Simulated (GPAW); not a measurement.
# Ta₃AsAu₂O₁₃: what the fields show

```cif
data_structure
_symmetry_space_group_name_H-M 'P 1'
_symmetry_Int_Tables_number 1
_cell_length_a 5.4520
_cell_length_b 5.4520
_cell_length_c 9.5790
_cell_angle_alpha 90.000
_cell_angle_beta 90.000
_cell_angle_gamma 120.000
_cell_volume 246.59
loop_
_atom_site_label
_atom_site_type_symbol
_atom_site_fract_x
_atom_site_fract_y
_atom_site_fract_z
_atom_site_occupancy
Ta1 Ta 0.00000 0.00000 0.19408 1
Ta2 Ta 0.00000 0.00000 0.80592 1
Ta3 Ta 0.66667 0.33333 0.00000 1
As1 As 0.00000 0.00000 0.50000 1
Au1 Au 0.33333 0.66667 0.27428 1
Au2 Au 0.33333 0.66667 0.72572 1
O1 O 0.00000 0.00000 0.00000 1
O2 O 0.23947 0.97129 0.36402 1
O3 O 0.02871 0.26818 0.36402 1
O4 O 0.73182 0.76053 0.36402 1
O5 O 0.23947 0.97129 0.63598 1
O6 O 0.02871 0.26818 0.63598 1
O7 O 0.73182 0.76053 0.63598 1
O8 O 0.38452 0.33425 0.85844 1
O9 O 0.66575 0.05027 0.85844 1
O10 O 0.94973 0.61548 0.85844 1
O11 O 0.38452 0.33425 0.14156 1
O12 O 0.66575 0.05027 0.14156 1
O13 O 0.94973 0.61548 0.14156 1
```

Space group P-6; a generated structure, not necessarily the stable one; not relaxed (largest force 0.4 eV/Å).

Theory: Kohn-Sham DFT of a periodic cell, PBE, GPAW PAW data sets (gpaw-data 1.2.1) in GPAW 26.7.0.

Core electrons are frozen (PAW), and the valence fields are smoothed inside the atomic spheres.

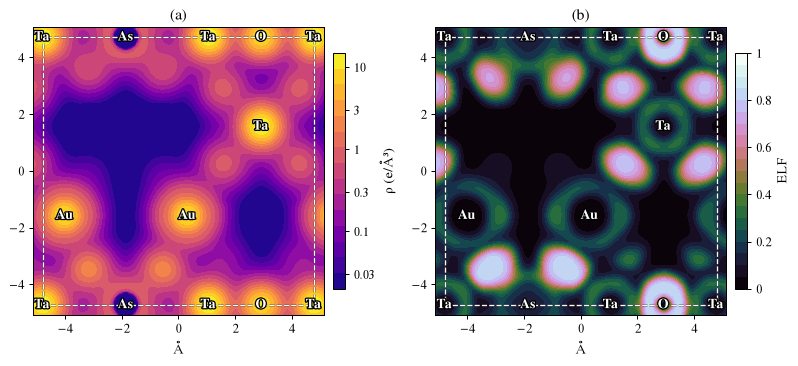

Figure 1. (a) valence charge density (pseudo); (b) electron localisation function on the (110) plane of the conventional cell.

Question: Interpret the plot.

Answer: Atoms in the plane: Ta, As, Au and O.
Atoms just off the plane (O, 0.6 Å away) can leave unmarked features too.
Ta–O (1.86 Å): ρ is about 1.1 e/Å³ halfway; the ELF peaks at about 0.85 in the valence shell of O, 0.5 Å from its nucleus, and is about 0.40 at the midpoint.
Between the atoms the lowest density in this plane is 0.002 e/Å³.

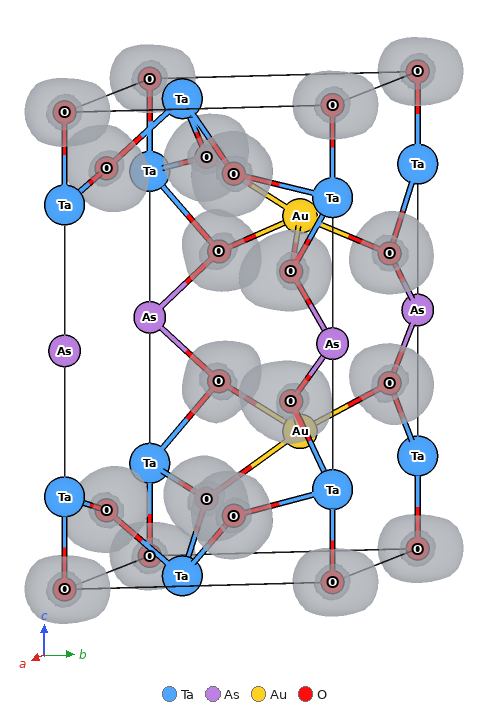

Figure 2. Isosurface of the ELF at 0.7 (grey), seen slightly off an axis. Core shells and regions of very low density are left out. Sticks mark near contacts.

Question: Describe the localisation domains.

Answer: At this value the surface marks out 13 regions wrapped around O (the valence shell of each), counted in one cell of 19 atoms. Any copies at cell faces, edges or corners count once. Profiles from the grid: As–O (1.91 Å): the ELF peaks at about 0.80 in the valence shell of O, 0.6 Å from its nucleus, and is about 0.45 at the midpoint.

The GPAW run behind this (19 atoms in its input) needed 65 s of wall time on 8 MPI ranks of Intel Xeon 6975P-C (Granite Rapids). The host was shared, so the time is rough.
